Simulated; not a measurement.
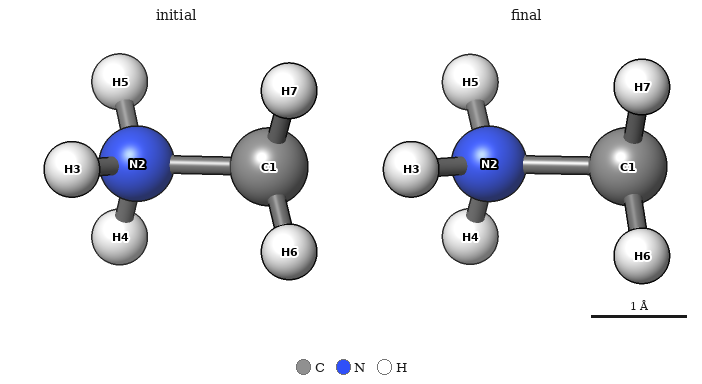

The structure of CH5N before (left) and after (right) a relaxation, at one scale.

The picture is a ball-and-stick view, seen at a tilt.

Level of theory: RKS PBE-D4/def2-SVP.

Input file:
```yaml
crystal:
  periodic: [false, false, false]
  atoms:
    - {symbol: C, position_ang: [0.801602, 0.390940, 0.170483]}
    - {symbol: N, position_ang: [-0.473792, -0.138414, -0.281476]}
    - {symbol: H, position_ang: [-0.947392, -0.757887, 0.376062]}
    - {symbol: H, position_ang: [-0.336880, -0.654105, -1.150796]}
    - {symbol: H, position_ang: [-1.105713, 0.634461, -0.490614]}
    - {symbol: H, position_ang: [1.478758, -0.396342, 0.383193]}
    - {symbol: H, position_ang: [0.680857, 0.940785, 1.068643]}
basis:
  gaussian: {orbitals: def2-SVP}
hamiltonian: {xc: pbe, dispersion: d4}
relax: {f_tol: 0.03, max_steps: 250}
```

Launched with:
```bash
dft run in.yaml --threads 2 --pin off --events-out ev --progress --plain --max-ram 4352MiB
```

> What changed between the two?

After 4 geometry steps the energy has fallen by 28.1 kJ/mol. The largest force component goes from 1.8 to 0.014 eV/Å. The atom that moves furthest after the best rigid fit is H3 (0.12 Å). By element the largest moves are H 0.12 Å, C 0.10 Å, N 0.03 Å. Some distances before and after: N2–H3 1.020 → 1.092 Å, C1–H6 1.060 → 1.114 Å, C1–N2 1.453 → 1.504 Å, N2–H4 1.020 → 1.031 Å. Among the angles between lasting bonds that change: C1–N2–H3 115.4° → 125.3°, N2–C1–H6 110.6° → 105.2°, H3–N2–H4 107.7° → 103.9°. Cost: 3.5 s on 2 threads of Arm Neoverse V1 (shared host).
